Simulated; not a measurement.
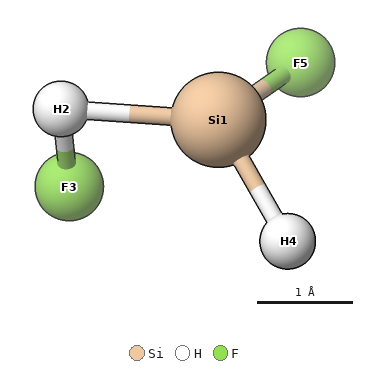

Figure 1. The input geometry (ball-and-stick view, seen at a tilt; atoms are numbered from 1 in the order of the input).

## Molecular dynamics, with input and output: SiH2F2 (part 1 of 5)

The run: molecular dynamics of SiH2F2. Method and program: RKS PBE0-D4/def2-SVP.

It belongs to a series of runs on one base structure; here: dynamics from the highest image of the converged band. Figures and captions count atoms from 1; the log counts them from 0 in places.

**The input**
```yaml
crystal:
  periodic: [false, false, false]
  atoms:
    - { symbol: Si, position_ang: [-0.306626, 0.044332, 0.303297] }
    - { symbol: H, position_ang: [0.962116, -0.048032, 1.376149] }
    - { symbol: F, position_ang: [1.631482, -0.005322, 0.438177] }
    - { symbol: H, position_ang: [-0.486429, 1.172914, -0.678786] }
    - { symbol: F, position_ang: [-0.618641, -1.269894, -0.602438] }
basis:
  gaussian: { orbitals: def2-SVP }
hamiltonian:
  xc: pbe0
  dispersion: d4
md:
  timestep: 0.5
  n_steps: 200
  ensemble: nve
  temperature: 100.0
  initial_velocities: maxwell_boltzmann
  seed: 10645
```

Hardware: 1 thread of Arm Neoverse V2, 24 GiB of memory available, shared host.

Launched with:
```bash
dft run input.yaml --threads 1 --pin off --max-ram 2048MiB --backend cpu --events-out ev --progress --plain --runs-dir out
```

**Log**
```
Engine: dft, aarch64-unknown-linux-gnu
Functional definition: PBE0
  parameter a = 0.25
  parameter kappa = 0.804
  parameter beta = 0.06672455060314922
  exchange = (1 - a)*pbe_x(kappa = kappa, mu = beta*pi^2/3) + a*exact_x
  correlation = pbe_c(beta = beta)
560 factors; integrals over basis functions are off by at most 3.6e-4 eV
mean field evaluation 1: about -13325.6707 eV, gradient 3.6e1 eV
mean field evaluation 2: about -13321.3444 eV, gradient 6.4e1 eV
mean field evaluation 4: about -13327.7687 eV, gradient 3.0e0 eV
mean field evaluation 8: about -13327.7895 eV, gradient 6.3e-2 eV
mean field evaluation 16: about -13327.7895 eV, gradient 2.3e-5 eV
mean field -13327.78951860 eV, -489.7872309083 hartree, gradient 2.3e-5 eV, S^2 0.000000; 0 other end points of the search recorded, 0 dependent functions left out
the calculation of the forces begins
reference -13327.78953778 eV, -489.7872316133 hartree; 17, 17 occupied and 39, 39 virtual orbitals, 560 factors
md step     0: t =     0.00 fs  T =   100.0 K  F+E_penalty+E_count = -13327.83721135 eV  E_kin = 0.038778 eV  conserved = -13327.79843335 eV  (24 SCF iters)
these checks for a lower state are left out or cut short: starts, cluster_reference, orbital_swaps, neighbouring_geometries, increment
560 factors; integrals over basis functions are off by at most 3.5e-4 eV
mean field -13327.78897657 eV, -489.7872109891 hartree, gradient 2.2e-5 eV, S^2 0.000000; 0 other end points of the search recorded, 0 dependent functions left out
the calculation of the forces begins
reference -13327.78899574 eV, -489.7872116936 hartree; 17, 17 occupied and 39, 39 virtual orbitals, 560 factors
md step     1: t =     0.50 fs  T =    98.5 K  F+E_penalty+E_count = -13327.83664558 eV  E_kin = 0.038215 eV  conserved = -13327.79843033 eV  (22 SCF iters)
[... from here on the SCF iterations and repeated set-up lines of each step are left out, up to the last step ...]
md step     2: t =     1.00 fs  T =    94.4 K  F+E_penalty+E_count = -13327.83502916 eV  E_kin = 0.036614 eV  conserved = -13327.79841544 eV  (22 SCF iters)
md step     3: t =     1.50 fs  T =    88.3 K  F+E_penalty+E_count = -13327.83261211 eV  E_kin = 0.034222 eV  conserved = -13327.79838985 eV  (22 SCF iters)
md step     4: t =     2.00 fs  T =    81.1 K  F+E_penalty+E_count = -13327.82980825 eV  E_kin = 0.031450 eV  conserved = -13327.79835797 eV  (22 SCF iters)
md step     5: t =     2.50 fs  T =    74.3 K  F+E_penalty+E_count = -13327.82713138 eV  E_kin = 0.028807 eV  conserved = -13327.79832460 eV  (22 SCF iters)
md step     6: t =     3.00 fs  T =    69.1 K  F+E_penalty+E_count = -13327.82511103 eV  E_kin = 0.026815 eV  conserved = -13327.79829613 eV  (22 SCF iters)
md step     7: t =     3.50 fs  T =    66.8 K  F+E_penalty+E_count = -13327.82419713 eV  E_kin = 0.025920 eV  conserved = -13327.79827751 eV  (22 SCF iters)
md step     8: t =     4.00 fs  T =    68.1 K  F+E_penalty+E_count = -13327.82468299 eV  E_kin = 0.026412 eV  conserved = -13327.79827143 eV  (22 SCF iters)
md step     9: t =     4.50 fs  T =    73.2 K  F+E_penalty+E_count = -13327.82666513 eV  E_kin = 0.028388 eV  conserved = -13327.79827722 eV  (23 SCF iters)
md step    10: t =     5.00 fs  T =    81.9 K  F+E_penalty+E_count = -13327.83005394 eV  E_kin = 0.031763 eV  conserved = -13327.79829089 eV  (23 SCF iters)
md step    11: t =     5.50 fs  T =    93.7 K  F+E_penalty+E_count = -13327.83463405 eV  E_kin = 0.036328 eV  conserved = -13327.79830637 eV  (28 SCF iters)
md step    12: t =     6.00 fs  T =   107.9 K  F+E_penalty+E_count = -13327.84015965 eV  E_kin = 0.041843 eV  conserved = -13327.79831666 eV  (28 SCF iters)
md step    13: t =     6.50 fs  T =   124.2 K  F+E_penalty+E_count = -13327.84646410 eV  E_kin = 0.048149 eV  conserved = -13327.79831550 eV  (28 SCF iters)
md step    14: t =     7.00 fs  T =   142.5 K  F+E_penalty+E_count = -13327.85356047 eV  E_kin = 0.055263 eV  conserved = -13327.79829785 eV  (28 SCF iters)
md step    15: t =     7.50 fs  T =   163.6 K  F+E_penalty+E_count = -13327.86171980 eV  E_kin = 0.063459 eV  conserved = -13327.79826110 eV  (28 SCF iters)
md step    16: t =     8.00 fs  T =   189.1 K  F+E_penalty+E_count = -13327.87151766 eV  E_kin = 0.073313 eV  conserved = -13327.79820473 eV  (28 SCF iters)
md step    17: t =     8.50 fs  T =   221.1 K  F+E_penalty+E_count = -13327.88385121 eV  E_kin = 0.085723 eV  conserved = -13327.79812815 eV  (28 SCF iters)
md step    18: t =     9.00 fs  T =   262.8 K  F+E_penalty+E_count = -13327.89993946 eV  E_kin = 0.101906 eV  conserved = -13327.79803309 eV  (27 SCF iters)
md step    19: t =     9.50 fs  T =   318.2 K  F+E_penalty+E_count = -13327.92130589 eV  E_kin = 0.123385 eV  conserved = -13327.79792131 eV  (25 SCF iters)
md step    20: t =    10.00 fs  T =   391.9 K  F+E_penalty+E_count = -13327.94975629 eV  E_kin = 0.151961 eV  conserved = -13327.79779506 eV  (28 SCF iters)
md step    21: t =    10.50 fs  T =   489.2 K  F+E_penalty+E_count = -13327.98734996 eV  E_kin = 0.189692 eV  conserved = -13327.79765749 eV  (29 SCF iters)
md step    22: t =    11.00 fs  T =   615.9 K  F+E_penalty+E_count = -13328.03635973 eV  E_kin = 0.238846 eV  conserved = -13327.79751337 eV  (29 SCF iters)
md step    23: t =    11.50 fs  T =   778.4 K  F+E_penalty+E_count = -13328.09921041 eV  E_kin = 0.301840 eV  conserved = -13327.79737014 eV  (29 SCF iters)
md step    24: t =    12.00 fs  T =   982.9 K  F+E_penalty+E_count = -13328.17838119 eV  E_kin = 0.381143 eV  conserved = -13327.79723838 eV  (29 SCF iters, 3 dispersion substeps)
md step    25: t =    12.50 fs  T =  1235.6 K  F+E_penalty+E_count = -13328.27626075 eV  E_kin = 0.479129 eV  conserved = -13327.79713214 eV  (28 SCF iters, 3 dispersion substeps)
md step    26: t =    13.00 fs  T =  1541.8 K  F+E_penalty+E_count = -13328.39495294 eV  E_kin = 0.597884 eV  conserved = -13327.79706853 eV  (28 SCF iters, 3 dispersion substeps)
md step    27: t =    13.50 fs  T =  1905.6 K  F+E_penalty+E_count = -13328.53603579 eV  E_kin = 0.738969 eV  conserved = -13327.79706664 eV  (28 SCF iters, 3 dispersion substeps)
md step    28: t =    14.00 fs  T =  2329.0 K  F+E_penalty+E_count = -13328.70028217 eV  E_kin = 0.903135 eV  conserved = -13327.79714713 eV  (29 SCF iters, 3 dispersion substeps)
md step    29: t =    14.50 fs  T =  2810.9 K  F+E_penalty+E_count = -13328.88735538 eV  E_kin = 1.090025 eV  conserved = -13327.79733015 eV  (28 SCF iters, 3 dispersion substeps)
md step    30: t =    15.00 fs  T =  3346.9 K  F+E_penalty+E_count = -13329.09550469 eV  E_kin = 1.297868 eV  conserved = -13327.79763662 eV  (28 SCF iters, 3 dispersion substeps)
md step    31: t =    15.50 fs  T =  3928.0 K  F+E_penalty+E_count = -13329.32128048 eV  E_kin = 1.523202 eV  conserved = -13327.79807857 eV  (28 SCF iters, 3 dispersion substeps)
md step    32: t =    16.00 fs  T =  4540.5 K  F+E_penalty+E_count = -13329.55935777 eV  E_kin = 1.760699 eV  conserved = -13327.79865877 eV  (26 SCF iters, 3 dispersion substeps)
md step    33: t =    16.50 fs  T =  5165.8 K  F+E_penalty+E_count = -13329.80253344 eV  E_kin = 2.003177 eV  conserved = -13327.79935599 eV  (26 SCF iters, 3 dispersion substeps)
md step    34: t =    17.00 fs  T =  5781.4 K  F+E_penalty+E_count = -13330.04204061 eV  E_kin = 2.241920 eV  conserved = -13327.80012107 eV  (26 SCF iters, 3 dispersion substeps)
md step    35: t =    17.50 fs  T =  6362.8 K  F+E_penalty+E_count = -13330.26823276 eV  E_kin = 2.467350 eV  conserved = -13327.80088313 eV  (27 SCF iters, 3 dispersion substeps)
md step    36: t =    18.00 fs  T =  6885.4 K  F+E_penalty+E_count = -13330.47156874 eV  E_kin = 2.670011 eV  conserved = -13327.80155804 eV  (27 SCF iters, 3 dispersion substeps)
md step    37: t =    18.50 fs  T =  7328.0 K  F+E_penalty+E_count = -13330.64372055 eV  E_kin = 2.841642 eV  conserved = -13327.80207816 eV  (25 SCF iters, 3 dispersion substeps)
md step    38: t =    19.00 fs  T =  7674.6 K  F+E_penalty+E_count = -13330.77846809 eV  E_kin = 2.976064 eV  conserved = -13327.80240401 eV  (27 SCF iters, 3 dispersion substeps)
md step    39: t =    19.50 fs  T =  7916.0 K  F+E_penalty+E_count = -13330.87218015 eV  E_kin = 3.069649 eV  conserved = -13327.80253159 eV  (27 SCF iters, 3 dispersion substeps)
md step    40: t =    20.00 fs  T =  8049.3 K  F+E_penalty+E_count = -13330.92383292 eV  E_kin = 3.121349 eV  conserved = -13327.80248434 eV  (27 SCF iters, 3 dispersion substeps)
md step    41: t =    20.50 fs  T =  8077.8 K  F+E_penalty+E_count = -13330.93469555 eV  E_kin = 3.132396 eV  conserved = -13327.80229959 eV  (27 SCF iters, 3 dispersion substeps)
md step    42: t =    21.00 fs  T =  8009.3 K  F+E_penalty+E_count = -13330.90785274 eV  E_kin = 3.105832 eV  conserved = -13327.80202049 eV  (27 SCF iters, 3 dispersion substeps)
md step    43: t =    21.50 fs  T =  7854.9 K  F+E_penalty+E_count = -13330.84765149 eV  E_kin = 3.045961 eV  conserved = -13327.80169068 eV  (27 SCF iters, 3 dispersion substeps)
md step    44: t =    22.00 fs  T =  7627.3 K  F+E_penalty+E_count = -13330.75907643 eV  E_kin = 2.957732 eV  conserved = -13327.80134461 eV  (27 SCF iters, 3 dispersion substeps)
md step    45: t =    22.50 fs  T =  7339.6 K  F+E_penalty+E_count = -13330.64713501 eV  E_kin = 2.846131 eV  conserved = -13327.80100373 eV  (27 SCF iters, 3 dispersion substeps)
md step    46: t =    23.00 fs  T =  7003.7 K  F+E_penalty+E_count = -13330.51657942 eV  E_kin = 2.715907 eV  conserved = -13327.80067276 eV  (27 SCF iters, 3 dispersion substeps)
md step    47: t =    23.50 fs  T =  6631.9 K  F+E_penalty+E_count = -13330.37208279 eV  E_kin = 2.571720 eV  conserved = -13327.80036284 eV  (27 SCF iters, 3 dispersion substeps)
md step    48: t =    24.00 fs  T =  6235.9 K  F+E_penalty+E_count = -13330.21822170 eV  E_kin = 2.418139 eV  conserved = -13327.80008315 eV  (27 SCF iters, 3 dispersion substeps)
md step    49: t =    24.50 fs  T =  5826.5 K  F+E_penalty+E_count = -13330.05923944 eV  E_kin = 2.259407 eV  conserved = -13327.79983230 eV  (27 SCF iters, 3 dispersion substeps)
md step    50: t =    25.00 fs  T =  5413.8 K  F+E_penalty+E_count = -13329.89897359 eV  E_kin = 2.099370 eV  conserved = -13327.79960370 eV  (26 SCF iters, 3 dispersion substeps)
md step    51: t =    25.50 fs  T =  5006.8 K  F+E_penalty+E_count = -13329.74094115 eV  E_kin = 1.941551 eV  conserved = -13327.79939010 eV  (27 SCF iters, 3 dispersion substeps)
md step    52: t =    26.00 fs  T =  4614.1 K  F+E_penalty+E_count = -13329.58845753 eV  E_kin = 1.789273 eV  conserved = -13327.79918452 eV  (27 SCF iters, 3 dispersion substeps)
md step    53: t =    26.50 fs  T =  4244.0 K  F+E_penalty+E_count = -13329.44473853 eV  E_kin = 1.645755 eV  conserved = -13327.79898389 eV  (24 SCF iters, 3 dispersion substeps)
md step    54: t =    27.00 fs  T =  3904.7 K  F+E_penalty+E_count = -13329.31295017 eV  E_kin = 1.514163 eV  conserved = -13327.79878689 eV  (27 SCF iters, 3 dispersion substeps)
md step    55: t =    27.50 fs  T =  3604.1 K  F+E_penalty+E_count = -13329.19620480 eV  E_kin = 1.397607 eV  conserved = -13327.79859819 eV  (27 SCF iters, 3 dispersion substeps)
md step    56: t =    28.00 fs  T =  3350.0 K  F+E_penalty+E_count = -13329.09748231 eV  E_kin = 1.299056 eV  conserved = -13327.79842677 eV  (23 SCF iters, 3 dispersion substeps)
md step    57: t =    28.50 fs  T =  3149.2 K  F+E_penalty+E_count = -13329.01947269 eV  E_kin = 1.221187 eV  conserved = -13327.79828586 eV  (27 SCF iters, 3 dispersion substeps)
md step    58: t =    29.00 fs  T =  3007.3 K  F+E_penalty+E_count = -13328.96435025 eV  E_kin = 1.166158 eV  conserved = -13327.79819222 eV  (27 SCF iters, 3 dispersion substeps)
md step    59: t =    29.50 fs  T =  2928.1 K  F+E_penalty+E_count = -13328.93360079 eV  E_kin = 1.135443 eV  conserved = -13327.79815807 eV  (27 SCF iters, 3 dispersion substeps)
md step    60: t =    30.00 fs  T =  2913.8 K  F+E_penalty+E_count = -13328.92811224 eV  E_kin = 1.129902 eV  conserved = -13327.79821023 eV  (27 SCF iters, 3 dispersion substeps)
md step    61: t =    30.50 fs  T =  2963.8 K  F+E_penalty+E_count = -13328.94774024 eV  E_kin = 1.149319 eV  conserved = -13327.79842142 eV  (27 SCF iters, 3 dispersion substeps)
md step    62: t =    31.00 fs  T =  3070.9 K  F+E_penalty+E_count = -13328.98970449 eV  E_kin = 1.190844 eV  conserved = -13327.79886016 eV  (27 SCF iters, 3 dispersion substeps)
md step    63: t =    31.50 fs  T =  3218.6 K  F+E_penalty+E_count = -13329.04770397 eV  E_kin = 1.248122 eV  conserved = -13327.79958169 eV  (24 SCF iters, 3 dispersion substeps)
md step    64: t =    32.00 fs  T =  3381.0 K  F+E_penalty+E_count = -13329.11170287 eV  E_kin = 1.311086 eV  conserved = -13327.80061667 eV  (23 SCF iters, 3 dispersion substeps)
md step    65: t =    32.50 fs  T =  3522.2 K  F+E_penalty+E_count = -13329.16773802 eV  E_kin = 1.365838 eV  conserved = -13327.80190003 eV  (24 SCF iters, 3 dispersion substeps)
md step    66: t =    33.00 fs  T =  3599.7 K  F+E_penalty+E_count = -13329.19904326 eV  E_kin = 1.395875 eV  conserved = -13327.80316838 eV  (24 SCF iters, 3 dispersion substeps)
md step    67: t =    33.50 fs  T =  3575.1 K  F+E_penalty+E_count = -13329.19026307 eV  E_kin = 1.386342 eV  conserved = -13327.80392154 eV  (24 SCF iters, 3 dispersion substeps)
md step    68: t =    34.00 fs  T =  3433.7 K  F+E_penalty+E_count = -13329.13505044 eV  E_kin = 1.331527 eV  conserved = -13327.80352370 eV  (23 SCF iters, 3 dispersion substeps)
md step    69: t =    34.50 fs  T =  3206.5 K  F+E_penalty+E_count = -13329.04499608 eV  E_kin = 1.243408 eV  conserved = -13327.80158847 eV  (23 SCF iters, 3 dispersion substeps)
md step    70: t =    35.00 fs  T =  2979.8 K  F+E_penalty+E_count = -13328.95406573 eV  E_kin = 1.155513 eV  conserved = -13327.79855233 eV  (23 SCF iters, 3 dispersion substeps)
md step    71: t =    35.50 fs  T =  2874.7 K  F+E_penalty+E_count = -13328.91064002 eV  E_kin = 1.114740 eV  conserved = -13327.79590026 eV  (23 SCF iters, 3 dispersion substeps)
md step    72: t =    36.00 fs  T =  2990.7 K  F+E_penalty+E_count = -13328.95509080 eV  E_kin = 1.159734 eV  conserved = -13327.79535692 eV  (24 SCF iters, 3 dispersion substeps)
md step    73: t =    36.50 fs  T =  3346.3 K  F+E_penalty+E_count = -13329.09506618 eV  E_kin = 1.297634 eV  conserved = -13327.79743233 eV  (24 SCF iters, 3 dispersion substeps)
md step    74: t =    37.00 fs  T =  3862.2 K  F+E_penalty+E_count = -13329.29858173 eV  E_kin = 1.497677 eV  conserved = -13327.80090483 eV  (24 SCF iters, 3 dispersion substeps)
md step    75: t =    37.50 fs  T =  4403.8 K  F+E_penalty+E_count = -13329.51163327 eV  E_kin = 1.707706 eV  conserved = -13327.80392772 eV  (23 SCF iters, 3 dispersion substeps)
md step    76: t =    38.00 fs  T =  4847.4 K  F+E_penalty+E_count = -13329.68513924 eV  E_kin = 1.879737 eV  conserved = -13327.80540266 eV  (24 SCF iters, 3 dispersion substeps)
md step    77: t =    38.50 fs  T =  5123.0 K  F+E_penalty+E_count = -13329.79192739 eV  E_kin = 1.986606 eV  conserved = -13327.80532175 eV  (24 SCF iters, 3 dispersion substeps)
md step    78: t =    39.00 fs  T =  5219.0 K  F+E_penalty+E_count = -13329.82808432 eV  E_kin = 2.023810 eV  conserved = -13327.80427465 eV  (26 SCF iters, 3 dispersion substeps)
md step    79: t =    39.50 fs  T =  5163.1 K  F+E_penalty+E_count = -13329.80504608 eV  E_kin = 2.002162 eV  conserved = -13327.80288424 eV  (26 SCF iters, 3 dispersion substeps)
md step    80: t =    40.00 fs  T =  5000.3 K  F+E_penalty+E_count = -13329.74055458 eV  E_kin = 1.938998 eV  conserved = -13327.80155675 eV  (27 SCF iters, 3 dispersion substeps)
md step    81: t =    40.50 fs  T =  4776.1 K  F+E_penalty+E_count = -13329.65253200 eV  E_kin = 1.852059 eV  conserved = -13327.80047311 eV  (27 SCF iters, 3 dispersion substeps)
md step    82: t =    41.00 fs  T =  4529.6 K  F+E_penalty+E_count = -13329.55617878 eV  E_kin = 1.756494 eV  conserved = -13327.79968521 eV  (27 SCF iters, 3 dispersion substeps)
md step    83: t =    41.50 fs  T =  4289.9 K  F+E_penalty+E_count = -13329.46271847 eV  E_kin = 1.663529 eV  conserved = -13327.79918971 eV  (27 SCF iters, 3 dispersion substeps)
md step    84: t =    42.00 fs  T =  4073.5 K  F+E_penalty+E_count = -13329.37852929 eV  E_kin = 1.579608 eV  conserved = -13327.79892149 eV  (27 SCF iters, 3 dispersion substeps)
md step    85: t =    42.50 fs  T =  3888.4 K  F+E_penalty+E_count = -13329.30667871 eV  E_kin = 1.507853 eV  conserved = -13327.79882550 eV  (27 SCF iters, 3 dispersion substeps)
md step    86: t =    43.00 fs  T =  3738.5 K  F+E_penalty+E_count = -13329.24858243 eV  E_kin = 1.449705 eV  conserved = -13327.79887759 eV  (27 SCF iters, 3 dispersion substeps)
md step    87: t =    43.50 fs  T =  3622.5 K  F+E_penalty+E_count = -13329.20374507 eV  E_kin = 1.404725 eV  conserved = -13327.79902025 eV  (27 SCF iters, 3 dispersion substeps)
md step    88: t =    44.00 fs  T =  3536.1 K  F+E_penalty+E_count = -13329.17041105 eV  E_kin = 1.371242 eV  conserved = -13327.79916879 eV  (27 SCF iters, 3 dispersion substeps)
md step    89: t =    44.50 fs  T =  3475.4 K  F+E_penalty+E_count = -13329.14692391 eV  E_kin = 1.347705 eV  conserved = -13327.79921880 eV  (27 SCF iters, 3 dispersion substeps)
md step    90: t =    45.00 fs  T =  3440.8 K  F+E_penalty+E_count = -13329.13332738 eV  E_kin = 1.334264 eV  conserved = -13327.79906343 eV  (27 SCF iters, 3 dispersion substeps)
md step    91: t =    45.50 fs  T =  3440.7 K  F+E_penalty+E_count = -13329.13288873 eV  E_kin = 1.334248 eV  conserved = -13327.79864049 eV  (27 SCF iters, 3 dispersion substeps)
md step    92: t =    46.00 fs  T =  3493.8 K  F+E_penalty+E_count = -13329.15284255 eV  E_kin = 1.354841 eV  conserved = -13327.79800166 eV  (27 SCF iters, 3 dispersion substeps)
md step    93: t =    46.50 fs  T =  3625.9 K  F+E_penalty+E_count = -13329.20341182 eV  E_kin = 1.406061 eV  conserved = -13327.79735089 eV  (24 SCF iters, 3 dispersion substeps)
md step    94: t =    47.00 fs  T =  3862.1 K  F+E_penalty+E_count = -13329.29462488 eV  E_kin = 1.497626 eV  conserved = -13327.79699866 eV  (27 SCF iters, 3 dispersion substeps)
md step    95: t =    47.50 fs  T =  4215.0 K  F+E_penalty+E_count = -13329.43169788 eV  E_kin = 1.634485 eV  conserved = -13327.79721312 eV  (27 SCF iters, 3 dispersion substeps)
md step    96: t =    48.00 fs  T =  4675.4 K  F+E_penalty+E_count = -13329.61110596 eV  E_kin = 1.813044 eV  conserved = -13327.79806222 eV  (27 SCF iters, 3 dispersion substeps)
md step    97: t =    48.50 fs  T =  5210.3 K  F+E_penalty+E_count = -13329.81980118 eV  E_kin = 2.020440 eV  conserved = -13327.79936147 eV  (27 SCF iters, 3 dispersion substeps)
md step    98: t =    49.00 fs  T =  5771.2 K  F+E_penalty+E_count = -13330.03877455 eV  E_kin = 2.237946 eV  conserved = -13327.80082858 eV  (28 SCF iters, 3 dispersion substeps)
md step    99: t =    49.50 fs  T =  6303.7 K  F+E_penalty+E_count = -13330.24672187 eV  E_kin = 2.444441 eV  conserved = -13327.80228109 eV  (27 SCF iters, 3 dispersion substeps)
md step   100: t =    50.00 fs  T =  6751.4 K  F+E_penalty+E_count = -13330.42171136 eV  E_kin = 2.618074 eV  conserved = -13327.80363708 eV  (27 SCF iters, 3 dispersion substeps)
md step   101: t =    50.50 fs  T =  7062.6 K  F+E_penalty+E_count = -13330.54360652 eV  E_kin = 2.738716 eV  conserved = -13327.80489006 eV  (26 SCF iters, 3 dispersion substeps)
md step   102: t =    51.00 fs  T =  7191.7 K  F+E_penalty+E_count = -13330.59477090 eV  E_kin = 2.788807 eV  conserved = -13327.80596420 eV  (26 SCF iters, 3 dispersion substeps)
md step   103: t =    51.50 fs  T =  7103.6 K  F+E_penalty+E_count = -13330.56115166 eV  E_kin = 2.754629 eV  conserved = -13327.80652224 eV  (26 SCF iters, 3 dispersion substeps)
md step   104: t =    52.00 fs  T =  6785.4 K  F+E_penalty+E_count = -13330.43720661 eV  E_kin = 2.631248 eV  conserved = -13327.80595835 eV  (25 SCF iters, 3 dispersion substeps)
md step   105: t =    52.50 fs  T =  6268.3 K  F+E_penalty+E_count = -13330.23445525 eV  E_kin = 2.430730 eV  conserved = -13327.80372490 eV  (25 SCF iters, 3 dispersion substeps)
md step   106: t =    53.00 fs  T =  5643.7 K  F+E_penalty+E_count = -13329.98851427 eV  E_kin = 2.188495 eV  conserved = -13327.80001906 eV  (26 SCF iters, 3 dispersion substeps)
md step   107: t =    53.50 fs  T =  5051.7 K  F+E_penalty+E_count = -13329.75520289 eV  E_kin = 1.958948 eV  conserved = -13327.79625515 eV  (26 SCF iters, 3 dispersion substeps)
```

Time and hardware: the PBE0-D4/def2-SVP dynamics run behind this (5 atoms in its input) took 3.4 min on one thread of Arm Neoverse V2. The machine was shared, so the time is rough. The program was a development build.
